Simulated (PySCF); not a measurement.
```xyz
13

C     3.9781    0.3328   -0.6286
C     2.9103   -0.0582   -0.2283
C     1.7009   -0.4807    0.2199
C     0.6222   -0.8749    0.6159
Si   -1.0516   -1.3343    1.2325
S    -2.1479    0.4918    1.5613
C    -2.0566    1.2160   -0.1050
H     4.9093    0.6676   -0.9756
H    -0.9956   -1.9594    2.5418
H    -1.7399   -2.0968    0.1922
H    -2.5776    0.5773   -0.8123
H    -2.5397    2.1861   -0.0541
H    -1.0162    1.3332   -0.3929
```

Geometry: GFN2-xTB.

Theory: PySCF 2.14.0, PBE0/pcSseg-1, SCF density, gas phase, non-relativistic.

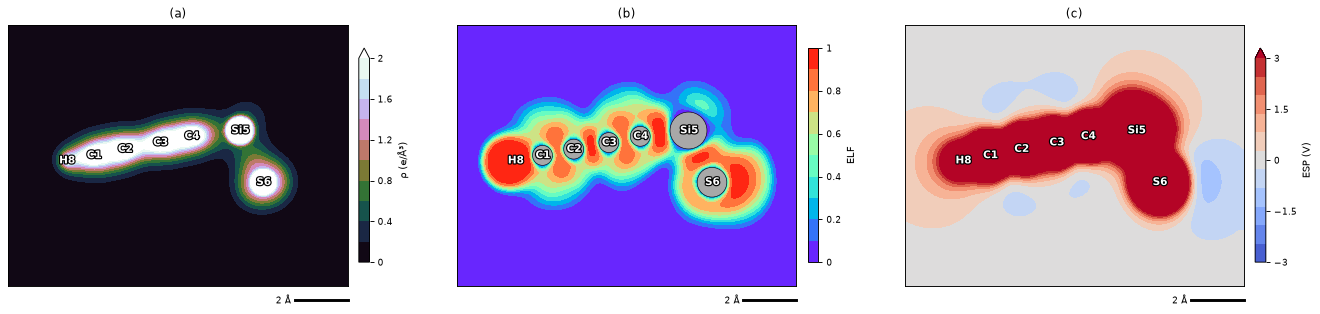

C₅H₆SSi (SMILES C#CC#C[SiH2]SC). (a) electron density; (b) ELF; (c) molecular electrostatic potential on the plane of atoms C4, Si5 and S6. Grey discs cover the atomic cores in the ELF map.

Q: Read the bonding off the picture.

A: The plane passes through C, Si, S and H nuclei. C–C (1.21 Å): ρ at the midpoint is about 2.7 e/Å³; the ELF peaks at about 0.85 between the atoms (a short, multiple covalent bond). C–Si (1.84 Å): ρ is about 0.93 e/Å³ halfway; the ELF peaks at about 0.95 between the atoms: localised, covalent bonding. Si–S (2.16 Å): ρ at the midpoint is about 0.83 e/Å³; the ELF peaks at about 0.95 between the atoms; localised, covalent bonding. C–H (1.05 Å): the density is about 2.2 e/Å³ at the midpoint; the ELF climbs to about 1 towards the hydrogen, as it does in any bond to H (an ordinary covalent bond to hydrogen). C–C (1.36 Å): ρ is about 2.1 e/Å³ halfway; the ELF peaks at about 0.95 between the atoms, as expected for localised, covalent bonding. The ELF also peaks beside S6, away from the bonds: lone-pair regions. Outside the dense part of the molecule the potential is most negative (−1.1 V) near S6.

Run time: the PBE0/pcSseg-1 NMR shielding run behind this (13 atoms in its input) needed 25 s on one thread of Arm Neoverse V2, with a peak memory of 0.73 GiB. The host was shared with other jobs, which can slow a run.
